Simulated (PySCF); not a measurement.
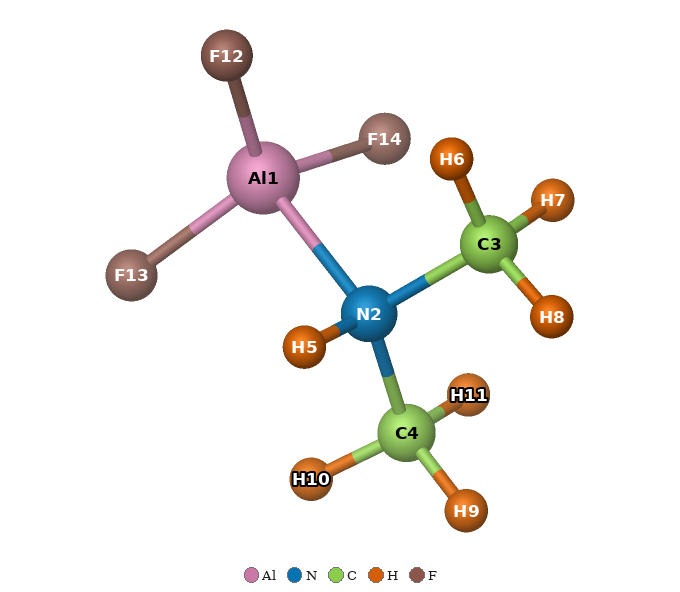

Computed geometry: PBE0-D3(BJ)/def2-SVP optimisation. No frequency run is at hand to confirm it as a minimum. Method: delta-SCF UKS SCAN, pcX-2 on the ionised atom (unc-x2c-TZVPall on a metal), pcseg-1 elsewhere, spin-free X2C (PySCF 2.14.0).

Give the core-electron binding energies (to vacuum; p and d levels without spin–orbit splitting) of Al1 1s, Al1 2p, N2 1s, C3 1s, F12 1s.

| atom | level | binding energy (eV) |
| --- | --- | --- |
| Al1 | 1s | 1567.8 |
| Al1 | 2p | 81.1 |
| N2 | 1s | 407.6 |
| C3 | 1s | 292.8 |
| F12 | 1s | 691.3 |

Run time: the PySCF run behind this (14 atoms in its input) took 58 s of wall time on one thread of Intel Xeon at 2.7 GHz, with a peak memory of 0.62 GiB. The host was shared with other jobs, which can slow a run.
